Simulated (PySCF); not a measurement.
# C2H7GeNSi: core binding energies at several levels of theory, part 2 of 3

PySCF 2.14.0. Atoms count from 0. The steps go on from the part before.

### 5 Core holes by ΔSCF: PBE0, X2C

Job settings and geometry (Å):

```
{"job": {"kind": "xps", "xc": "PBE0"}, "charge": 0, "multiplicity": 1}
N      0.154292     2.579054    -0.411840
C      0.122643     1.505838     0.027507
C      0.081411     0.152824     0.526160
Si     1.587207    -0.849758    -0.076680
Ge    -1.636735    -0.711836     0.017645
H      0.113064     0.173051     1.629334
H      1.489122    -2.216316     0.516906
H      2.849415    -0.192351     0.367021
H      1.549529    -0.941728    -1.564015
H     -1.648438    -2.115724     0.644435
H     -1.698421    -0.805716    -1.512969
H     -2.793503     0.137648     0.561498
```

With the program's defaults for keys left out, this is: delta-SCF UKS PBE0, pcX-2 on the ionised atom, pcseg-1 elsewhere, spin-free X2C.

The program printed:

```text
ground state, core basis on atom 0 (N), 153 functions
  cycle   1  E = -2518.63099732  |g| = 4.41e-01
  cycle   2  E = -2518.46407421  |g| = 9.71e-01
  cycle   3  E = -2518.67931666  |g| = 9.19e-02
  cycle   4  E = -2518.68120001  |g| = 3.92e-02
  cycle   5  E = -2518.68160192  |g| = 7.00e-03
  cycle   6  E = -2518.68161609  |g| = 1.68e-03
  cycle   7  E = -2518.68161451  |g| = 3.16e-04
  E(ground) = -2518.68434917 Eh
hole in N 1s of atom 0
  cycle   1  E = -2503.12346540  |g| = 1.85e+00
  cycle   2  E = -2502.12630973  |g| = 2.20e+00
  cycle   3  E = -2503.67102040  |g| = 5.87e-01
  cycle   4  E = -2503.78024306  |g| = 3.05e-01
  cycle   5  E = -2503.82845330  |g| = 5.74e-02
  cycle   6  E = -2503.83030997  |g| = 9.72e-03
  cycle   7  E = -2503.83040111  |g| = 5.44e-03
  cycle   8  E = -2503.83043227  |g| = 3.42e-03
  cycle   9  E = -2503.83045041  |g| = 1.92e-03
  cycle  10  E = -2503.83045627  |g| = 3.49e-04
  E(ion) = -2503.83316712 Eh   <S^2> = 0.7808   hole on atom = 1.000   binding energy = 404.121 eV
ground state, core basis on atom 1 (C), 153 functions
  cycle   1  E = -2518.67380712  |g| = 6.90e-02
  cycle   2  E = -2518.67237844  |g| = 9.00e-02
  cycle   3  E = -2518.67379364  |g| = 3.85e-02
  cycle   4  E = -2518.67411621  |g| = 3.32e-03
  cycle   5  E = -2518.67411911  |g| = 2.52e-04
  E(ground) = -2518.67697519 Eh
hole in C 1s of atom 1
  cycle   1  E = -2507.41005601  |g| = 1.51e+00
  cycle   2  E = -2506.61314909  |g| = 1.91e+00
  cycle   3  E = -2507.73881658  |g| = 7.32e-01
  cycle   4  E = -2507.89219701  |g| = 3.45e-01
  cycle   5  E = -2507.94817133  |g| = 8.28e-02
  cycle   6  E = -2507.95223985  |g| = 1.91e-02
  cycle   7  E = -2507.95251947  |g| = 7.44e-03
  cycle   8  E = -2507.95262954  |g| = 4.34e-03
  cycle   9  E = -2507.95271747  |g| = 1.94e-03
  cycle  10  E = -2507.95273294  |g| = 5.34e-04
  cycle  11  E = -2507.95273236  |g| = 1.41e-04
  E(ion) = -2507.95552605 Eh   <S^2> = 0.7947   hole on atom = 1.000   binding energy = 291.745 eV
ground state, core basis on atom 2 (C), 153 functions
  cycle   1  E = -2518.67077886  |g| = 5.92e-02
  cycle   2  E = -2518.67074795  |g| = 2.08e-02
  cycle   3  E = -2518.67076032  |g| = 1.96e-02
  cycle   4  E = -2518.67085399  |g| = 2.54e-03
  cycle   5  E = -2518.67085680  |g| = 5.38e-04
  cycle   6  E = -2518.67085733  |g| = 7.15e-05
  E(ground) = -2518.67360260 Eh
hole in C 1s of atom 2
  cycle   1  E = -2507.39477312  |g| = 1.53e+00
  cycle   2  E = -2506.52438561  |g| = 1.95e+00
  cycle   3  E = -2507.79524526  |g| = 6.44e-01
  cycle   4  E = -2507.88092849  |g| = 4.70e-01
  cycle   5  E = -2507.97669040  |g| = 5.40e-02
  cycle   6  E = -2507.97793287  |g| = 1.12e-02
  cycle   7  E = -2507.97800527  |g| = 2.29e-03
  cycle   8  E = -2507.97800992  |g| = 8.27e-04
  cycle   9  E = -2507.97801062  |g| = 3.63e-04
  E(ion) = -2507.98072163 Eh   <S^2> = 0.7638   hole on atom = 1.000   binding energy = 290.968 eV
ground state, core basis on atom 3 (Si), 164 functions
  cycle   1  E = -2518.73400665  |g| = 2.09e-01
  cycle   2  E = -2518.73398824  |g| = 3.69e-02
  cycle   3  E = -2518.73375707  |g| = 4.52e-02
  cycle   4  E = -2518.73417500  |g| = 1.71e-02
  cycle   5  E = -2518.73423451  |g| = 2.66e-03
  cycle   6  E = -2518.73423712  |g| = 2.31e-04
  E(ground) = -2518.73692674 Eh
hole in Si 1s of atom 3
  cycle   1  E = -2449.85537680  |g| = 4.38e+00
  cycle   2  E = -2450.28531477  |g| = 1.88e+00
  cycle   3  E = -2450.73448985  |g| = 6.32e-01
  cycle   4  E = -2450.82378798  |g| = 4.92e-01
  cycle   5  E = -2450.92559949  |g| = 1.46e-01
  cycle   6  E = -2450.93601592  |g| = 1.63e-02
  cycle   7  E = -2450.93614197  |g| = 7.64e-03
  cycle   8  E = -2450.93617533  |g| = 1.52e-03
  cycle   9  E = -2450.93617676  |g| = 3.47e-04
  E(ion) = -2450.93886426 Eh   <S^2> = 0.7520   hole on atom = 1.000   binding energy = 1844.879 eV
hole in Si 2p of atom 3
  cycle   1  E = -2514.46535574  |g| = 1.22e+00
  cycle   2  E = -2514.50656481  |g| = 9.19e-01
  cycle   3  E = -2514.75692033  |g| = 2.84e-01
  cycle   4  E = -2514.78073363  |g| = 1.85e-01
  cycle   5  E = -2514.79498917  |g| = 3.95e-02
  cycle   6  E = -2514.79581433  |g| = 7.15e-03
  cycle   7  E = -2514.79584616  |g| = 1.90e-03
  cycle   8  E = -2514.79584840  |g| = 6.34e-04
  cycle   9  E = -2514.79584824  |g| = 2.37e-04
  E(ion) = -2514.79853187 Eh   <S^2> = 0.7533   hole on atom = 1.002   binding energy = 107.169 eV
  2p3/2 = 106.948 eV   2p1/2 = 107.564 eV
```

Wall time 37 s (1 thread of Arm Neoverse V2, shared host); peak memory 0.75 GiB.

Binding energies by hole, beside the orbital energy of the ground state; the difference holds orbital relaxation and, for a density functional, its self-interaction error:

| hole | stands for | environment | ΔSCF (eV; 2p as the shell's mean) | −ε (eV) | ⟨S²⟩ |
| --- | --- | --- | --- | --- | --- |
| N1s on N0 | N0 | nitrile nitrogen | 404.12 | 391.5 | 0.781 |
| C1s on C1 | C1 | nitrile carbon | 291.75 | 279.5 | 0.795 |
| C1s on C2 | C2 | sp3 CH bonded to Ge and Si, α to a nitrile | 290.97 | 279.9 | 0.764 |
| Si1s on Si3 | Si3 | silicon bonded to C, 3 H | 1844.88 | 1807.2 | 0.752 |
| Si2p on Si3 | Si3 | silicon bonded to C, 3 H | 107.15 | 100.2 | 0.753 |

With the spin-orbit splitting: Si3 2p3/2 106.95, 2p1/2 107.56 eV. The table gives each 2p level as the mean over the whole 2p shell (two parts 2p3/2, one part 2p1/2), which differs a little from the single hole in the log.

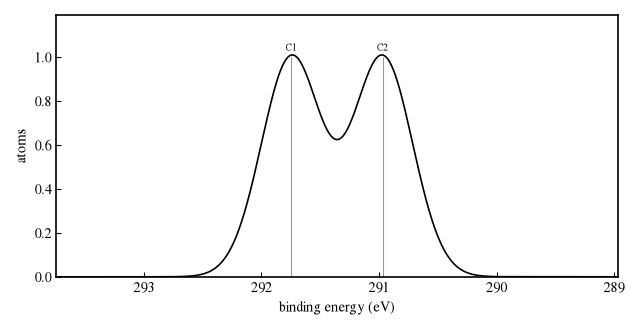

The C1s photoelectron lines, weighted by the number of atoms. Lines are broadened to a width of 0.60 eV (Gaussian).

### 6 X-ray photoelectron lines: PBE, X2C

The job, as its differences from that of step 5:

```diff
@@ -1,2 +1,2 @@
-{"job": {"kind": "xps", "xc": "PBE0"}, "charge": 0, "multiplicity": 1}
+{"job": {"kind": "xps", "xc": "PBE"}, "charge": 0, "multiplicity": 1}
 N      0.154292     2.579054    -0.411840
```

Method: delta-SCF UKS PBE, pcX-2 on the ionised atom, pcseg-1 elsewhere, spin-free X2C.

The program printed:

```text
ground state, core basis on atom 0 (N), 153 functions
  cycle   1  E = -2518.54085466  |g| = 4.90e-01
  cycle   2  E = -2518.22281421  |g| = 1.23e+00
  cycle   3  E = -2518.58157735  |g| = 2.89e-01
  cycle   4  E = -2518.60025967  |g| = 6.50e-02
  cycle   5  E = -2518.60141594  |g| = 1.87e-02
  cycle   6  E = -2518.60150635  |g| = 5.79e-03
  cycle   7  E = -2518.60151392  |g| = 1.26e-03
  cycle   8  E = -2518.60151415  |g| = 2.97e-04
  E(ground) = -2518.60528910 Eh
hole in N 1s of atom 0
  cycle   1  E = -2503.05937113  |g| = 1.87e+00
  cycle   2  E = -2500.09460268  |g| = 2.81e+00
  cycle   3  E = -2503.44329105  |g| = 6.95e-01
  cycle   4  E = -2503.56618733  |g| = 6.44e-01
  cycle   5  E = -2503.75028363  |g| = 2.06e-01
  cycle   6  E = -2503.76482548  |g| = 6.04e-02
  cycle   7  E = -2503.76628483  |g| = 2.72e-02
  cycle   8  E = -2503.76666801  |g| = 5.37e-03
  cycle   9  E = -2503.76668968  |g| = 7.65e-04
  cycle  10  E = -2503.76669110  |g| = 4.05e-04
  E(ion) = -2503.77043397 Eh   <S^2> = 0.7707   hole on atom = 1.000   binding energy = 403.677 eV
ground state, core basis on atom 1 (C), 153 functions
  cycle   1  E = -2518.59331503  |g| = 8.57e-02
  cycle   2  E = -2518.58816778  |g| = 1.61e-01
  cycle   3  E = -2518.59285424  |g| = 6.48e-02
  cycle   4  E = -2518.59376768  |g| = 9.93e-03
  cycle   5  E = -2518.59379398  |g| = 9.19e-04
  cycle   6  E = -2518.59379385  |g| = 4.15e-04
  E(ground) = -2518.59773755 Eh
hole in C 1s of atom 1
  cycle   1  E = -2507.34673417  |g| = 1.52e+00
  cycle   2  E = -2501.93958394  |g| = 2.94e+00
  cycle   3  E = -2506.98283908  |g| = 1.14e+00
  cycle   4  E = -2507.40022171  |g| = 1.09e+00
  cycle   5  E = -2507.87201396  |g| = 2.01e-01
  cycle   6  E = -2507.87700814  |g| = 1.76e-01
  cycle   7  E = -2507.89302439  |g| = 3.19e-02
  cycle   8  E = -2507.89354348  |g| = 9.15e-03
  cycle   9  E = -2507.89360812  |g| = 1.76e-03
  cycle  10  E = -2507.89360926  |g| = 8.41e-04
  cycle  11  E = -2507.89361250  |g| = 4.61e-04
  E(ion) = -2507.89746831 Eh   <S^2> = 0.7733   hole on atom = 1.000   binding energy = 291.169 eV
ground state, core basis on atom 2 (C), 153 functions
  cycle   1  E = -2518.58998413  |g| = 7.35e-02
  cycle   2  E = -2518.58975660  |g| = 3.57e-02
  cycle   3  E = -2518.58963837  |g| = 4.17e-02
  cycle   4  E = -2518.59008454  |g| = 4.35e-03
  cycle   5  E = -2518.59009084  |g| = 1.08e-03
  cycle   6  E = -2518.59008797  |g| = 1.71e-04
  E(ground) = -2518.59388254 Eh
hole in C 1s of atom 2
  cycle   1  E = -2507.32716997  |g| = 1.54e+00
  cycle   2  E = -2505.04500615  |g| = 2.73e+00
  cycle   3  E = -2507.38291355  |g| = 1.07e+00
  cycle   4  E = -2507.64843191  |g| = 7.58e-01
  cycle   5  E = -2507.90480672  |g| = 1.24e-01
  cycle   6  E = -2507.91149429  |g| = 3.08e-02
  cycle   7  E = -2507.91194840  |g| = 1.01e-02
  cycle   8  E = -2507.91200420  |g| = 1.73e-03
  cycle   9  E = -2507.91200643  |g| = 5.27e-04
  cycle  10  E = -2507.91200736  |g| = 1.21e-04
  E(ion) = -2507.91576116 Eh   <S^2> = 0.7614   hole on atom = 1.000   binding energy = 290.566 eV
ground state, core basis on atom 3 (Si), 164 functions
  cycle   1  E = -2518.65470052  |g| = 2.68e-01
  cycle   2  E = -2518.65450788  |g| = 5.48e-02
  cycle   3  E = -2518.65367725  |g| = 7.47e-02
  cycle   4  E = -2518.65468017  |g| = 3.82e-02
  cycle   5  E = -2518.65498739  |g| = 9.34e-03
  cycle   6  E = -2518.65500548  |g| = 9.96e-04
  cycle   7  E = -2518.65500651  |g| = 1.77e-04
  E(ground) = -2518.65873925 Eh
hole in Si 1s of atom 3
  cycle   1  E = -2449.80963168  |g| = 4.42e+00
  cycle   2  E = -2449.29829307  |g| = 2.50e+00
  cycle   3  E = -2449.61191697  |g| = 1.49e+00
  cycle   4  E = -2450.43013380  |g| = 9.71e-01
  cycle   5  E = -2450.74849242  |g| = 5.53e-01
  cycle   6  E = -2450.89632153  |g| = 7.09e-02
  cycle   7  E = -2450.89905096  |g| = 2.92e-02
  cycle   8  E = -2450.89958908  |g| = 5.85e-03
  cycle   9  E = -2450.89960764  |g| = 1.51e-03
  cycle  10  E = -2450.89961037  |g| = 5.50e-04
  cycle  11  E = -2450.89961076  |g| = 1.91e-04
  E(ion) = -2450.90334132 Eh   <S^2> = 0.7515   hole on atom = 1.000   binding energy = 1843.718 eV
hole in Si 2p of atom 3
  cycle   1  E = -2514.39542047  |g| = 1.23e+00
  cycle   2  E = -2513.94883544  |g| = 1.37e+00
  cycle   3  E = -2514.51121049  |g| = 6.59e-01
  cycle   4  E = -2514.66107589  |g| = 3.88e-01
  cycle   5  E = -2514.72075034  |g| = 1.22e-01
  cycle   6  E = -2514.72855872  |g| = 2.82e-02
  cycle   7  E = -2514.72902926  |g| = 8.30e-03
  cycle   8  E = -2514.72905967  |g| = 2.43e-03
  cycle   9  E = -2514.72906168  |g| = 6.40e-04
  cycle  10  E = -2514.72906103  |g| = 1.32e-04
  E(ion) = -2514.73278583 Eh   <S^2> = 0.7520   hole on atom = 1.002   binding energy = 106.831 eV
  2p3/2 = 106.603 eV   2p1/2 = 107.226 eV
```

Run time: 17 s. Hardware: 1 thread of Arm Neoverse V2, shared host; peak memory 0.59 GiB.

Binding energies by hole, beside the orbital energy of the ground state; the difference holds orbital relaxation and, for a density functional, its self-interaction error:

| hole | stands for | environment | ΔSCF (eV; 2p as the shell's mean) | −ε (eV) | ⟨S²⟩ |
| --- | --- | --- | --- | --- | --- |
| N1s on N0 | N0 | nitrile nitrogen | 403.68 | 380.5 | 0.771 |
| C1s on C1 | C1 | nitrile carbon | 291.17 | 270.1 | 0.773 |
| C1s on C2 | C2 | sp3 CH bonded to Ge and Si, α to a nitrile | 290.57 | 270.6 | 0.761 |
| Si1s on Si3 | Si3 | silicon bonded to C, 3 H | 1843.72 | 1784.1 | 0.752 |
| Si2p on Si3 | Si3 | silicon bonded to C, 3 H | 106.81 | 94.6 | 0.752 |

With the spin-orbit splitting: Si3 2p3/2 106.60, 2p1/2 107.23 eV. The table gives each 2p level as the mean over the whole 2p shell (two parts 2p3/2, one part 2p1/2), which differs a little from the single hole in the log.

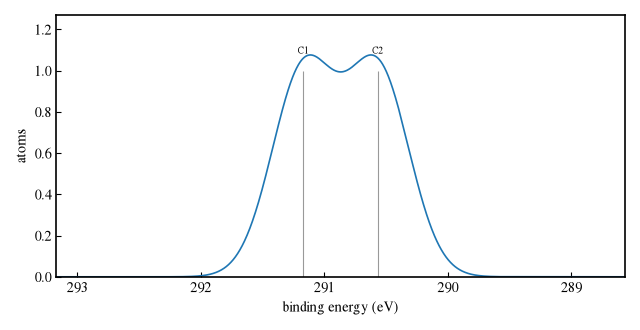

The C1s photoelectron lines, weighted by the number of atoms. Lines are broadened to a width of 0.60 eV (Gaussian).

### 7 Core-electron binding energies: HF, X2C

The job, as its differences from that of step 6:

```diff
@@ -1,2 +1,2 @@
-{"job": {"kind": "xps", "xc": "PBE"}, "charge": 0, "multiplicity": 1}
+{"job": {"kind": "xps", "xc": "HF"}, "charge": 0, "multiplicity": 1}
 N      0.154292     2.579054    -0.411840
```

With the program's defaults for keys left out, this is: delta-SCF UKS HF, pcX-2 on the ionised atom, pcseg-1 elsewhere, spin-free X2C.

The program printed:

```text
ground state, core basis on atom 0 (N), 153 functions
  cycle   1  E = -2515.95989838  |g| = 5.82e-01
  cycle   2  E = -2516.01826524  |g| = 5.26e-01
  cycle   3  E = -2516.07764089  |g| = 6.99e-02
  cycle   4  E = -2516.08001988  |g| = 1.78e-02
  cycle   5  E = -2516.08016329  |g| = 5.60e-03
  cycle   6  E = -2516.08017798  |g| = 2.38e-03
  cycle   7  E = -2516.08017985  |g| = 5.93e-04
  cycle   8  E = -2516.08018000  |g| = 1.26e-04
  E(ground) = -2516.08018000 Eh
hole in N 1s of atom 0
  cycle   1  E = -2500.50465682  |g| = 1.82e+00
  cycle   2  E = -2500.78402164  |g| = 1.22e+00
  cycle   3  E = -2501.19576678  |g| = 2.06e-01
  cycle   4  E = -2501.21220577  |g| = 5.69e-02
  cycle   5  E = -2501.21428248  |g| = 2.51e-02
  cycle   6  E = -2501.21590808  |g| = 1.84e-02
  cycle   7  E = -2501.21747105  |g| = 1.20e-02
  cycle   8  E = -2501.21831162  |g| = 4.55e-03
  cycle   9  E = -2501.21834920  |g| = 1.33e-03
  cycle  10  E = -2501.21835194  |g| = 6.46e-04
  cycle  11  E = -2501.21835288  |g| = 3.82e-04
  E(ion) = -2501.21835288 Eh   <S^2> = 0.9098   hole on atom = 1.000   binding energy = 404.411 eV
ground state, core basis on atom 1 (C), 153 functions
  cycle   1  E = -2516.07300660  |g| = 3.35e-02
  cycle   2  E = -2516.07309998  |g| = 1.96e-02
  cycle   3  E = -2516.07317288  |g| = 6.41e-03
  cycle   4  E = -2516.07318188  |g| = 4.62e-04
  E(ground) = -2516.07318188 Eh
hole in C 1s of atom 1
  cycle   1  E = -2504.78853413  |g| = 1.49e+00
  cycle   2  E = -2504.98214217  |g| = 9.96e-01
  cycle   3  E = -2505.28744440  |g| = 3.00e-01
  cycle   4  E = -2505.32154706  |g| = 6.86e-02
  cycle   5  E = -2505.32467712  |g| = 2.97e-02
  cycle   6  E = -2505.32652274  |g| = 2.82e-02
  cycle   7  E = -2505.32901932  |g| = 2.75e-02
  cycle   8  E = -2505.33311427  |g| = 2.62e-02
  cycle   9  E = -2505.33224649  |g| = 6.10e-02
  cycle  10  E = -2505.33956941  |g| = 1.93e-02
  cycle  11  E = -2505.34215803  |g| = 7.70e-03
  cycle  12  E = -2505.34254112  |g| = 6.66e-04
  cycle  13  E = -2505.34253200  |g| = 1.38e-03
  cycle  14  E = -2505.34254189  |g| = 1.26e-04
  E(ion) = -2505.34254189 Eh   <S^2> = 1.3415   hole on atom = 1.000   binding energy = 291.996 eV
ground state, core basis on atom 2 (C), 153 functions
  cycle   1  E = -2516.07114288  |g| = 3.06e-02
  cycle   2  E = -2516.07127563  |g| = 6.05e-03
  cycle   3  E = -2516.07128499  |g| = 2.98e-03
  cycle   4  E = -2516.07128727  |g| = 8.11e-04
  cycle   5  E = -2516.07128747  |g| = 3.82e-04
  E(ground) = -2516.07128747 Eh
hole in C 1s of atom 2
  cycle   1  E = -2504.78992866  |g| = 1.51e+00
  cycle   2  E = -2505.08106304  |g| = 8.93e-01
  cycle   3  E = -2505.35552997  |g| = 1.83e-01
  cycle   4  E = -2505.36719295  |g| = 8.31e-02
  cycle   5  E = -2505.37032233  |g| = 1.73e-02
  cycle   6  E = -2505.37073388  |g| = 9.51e-03
  cycle   7  E = -2505.37094320  |g| = 4.11e-03
  cycle   8  E = -2505.37098843  |g| = 1.96e-03
  cycle   9  E = -2505.37100067  |g| = 1.67e-03
  cycle  10  E = -2505.37101315  |g| = 1.55e-03
  cycle  11  E = -2505.37104342  |g| = 1.25e-03
  cycle  12  E = -2505.37108909  |g| = 5.77e-04
  cycle  13  E = -2505.37109382  |g| = 3.31e-04
  E(ion) = -2505.37109382 Eh   <S^2> = 0.7954   hole on atom = 1.000   binding energy = 291.167 eV
ground state, core basis on atom 3 (Si), 164 functions
  cycle   1  E = -2516.13363296  |g| = 7.33e-02
  cycle   2  E = -2516.13384718  |g| = 1.07e-02
  cycle   3  E = -2516.13386396  |g| = 6.75e-03
  cycle   4  E = -2516.13387470  |g| = 1.66e-03
  cycle   5  E = -2516.13387547  |g| = 4.80e-04
  E(ground) = -2516.13387547 Eh
hole in Si 1s of atom 3
  cycle   1  E = -2447.16702875  |g| = 4.32e+00
  cycle   2  E = -2448.11712789  |g| = 1.01e+00
  cycle   3  E = -2448.21705096  |g| = 9.44e-02
  cycle   4  E = -2448.21932754  |g| = 4.30e-02
  cycle   5  E = -2448.22010324  |g| = 1.13e-02
  cycle   6  E = -2448.22019171  |g| = 4.08e-03
  cycle   7  E = -2448.22022141  |g| = 2.10e-03
  cycle   8  E = -2448.22023453  |g| = 1.05e-03
  cycle   9  E = -2448.22023797  |g| = 5.56e-04
  cycle  10  E = -2448.22023902  |g| = 3.54e-04
  E(ion) = -2448.22023902 Eh   <S^2> = 0.7552   hole on atom = 1.000   binding energy = 1848.024 eV
hole in Si 2p of atom 3
  cycle   1  E = -2511.87914345  |g| = 1.20e+00
  cycle   2  E = -2512.16908678  |g| = 4.01e-01
  cycle   3  E = -2512.19944395  |g| = 4.75e-02
  cycle   4  E = -2512.20018073  |g| = 3.39e-02
  cycle   5  E = -2512.20073561  |g| = 8.46e-03
  cycle   6  E = -2512.20083559  |g| = 4.47e-03
  cycle   7  E = -2512.20088561  |g| = 1.97e-03
  cycle   8  E = -2512.20089708  |g| = 7.98e-04
  cycle   9  E = -2512.20089873  |g| = 3.81e-04
  E(ion) = -2512.20089873 Eh   <S^2> = 0.7608   hole on atom = 1.002   binding energy = 107.022 eV
  2p3/2 = 106.827 eV   2p1/2 = 107.421 eV
```

It took 28 s on 1 thread of Arm Neoverse V2, shared host; peak memory 0.62 GiB.

The holes in one table. −ε is the ground-state orbital energy:

| hole | stands for | environment | ΔSCF (eV; 2p as the shell's mean) | −ε (eV) | ⟨S²⟩ |
| --- | --- | --- | --- | --- | --- |
| N1s on N0 | N0 | nitrile nitrogen | 404.41 (doubtful) | 423.8 | 0.910 |
| C1s on C1 | C1 | nitrile carbon | 292.00 (doubtful) | 307.1 | 1.341 |
| C1s on C2 | C2 | sp3 CH bonded to Ge and Si, α to a nitrile | 291.17 | 307.0 | 0.795 |
| Si1s on Si3 | Si3 | silicon bonded to C, 3 H | 1848.02 | 1876.7 | 0.755 |
| Si2p on Si3 | Si3 | silicon bonded to C, 3 H | 107.03 | 115.8 | 0.761 |

Doubtful: the ion did not converge, its hole moved, or its ⟨S²⟩ is well above 0.75.

With the spin-orbit splitting: Si3 2p3/2 106.83, 2p1/2 107.42 eV. The table gives each 2p level as the mean over the whole 2p shell (two parts 2p3/2, one part 2p1/2), which differs a little from the single hole in the log.

(Continued in part 3 of 3.)
